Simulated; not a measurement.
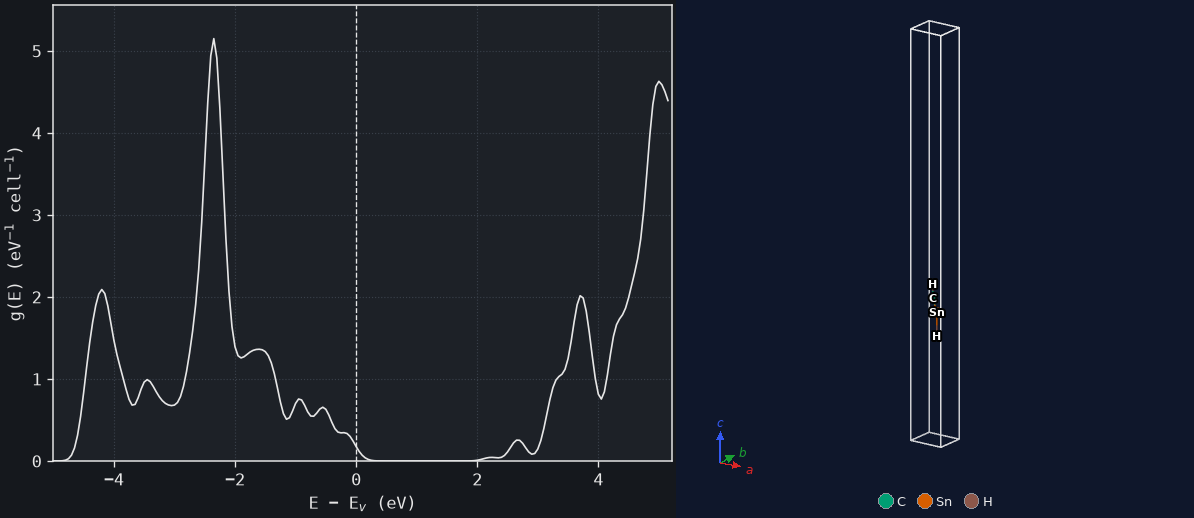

What does this figure show?

Density of states of SnH₂C (slab), 4 atoms in the cell, beside the structure. Level of theory: DFT, PBE with spin-orbit coupling, plane waves, PAW, 12×12×1 k mesh, 420 eV cutoff. Energies are counted from the top of the valence band. The curve is built from the levels of the k mesh with Gaussians 0.3 eV wide, which also blur the band edges.

There is a gap; over the k points computed it is 2.23 eV (direct among those points). Within the window shown, the tallest peak of the filled states lies 2.3 eV under the valence-band top, at about 5.1 states per eV and cell.

Time and hardware: the run behind this (4 atoms in its input) took 24 s of wall time on 4 threads of Arm Neoverse V2. The host was shared, so the time is rough. The program was a development build.
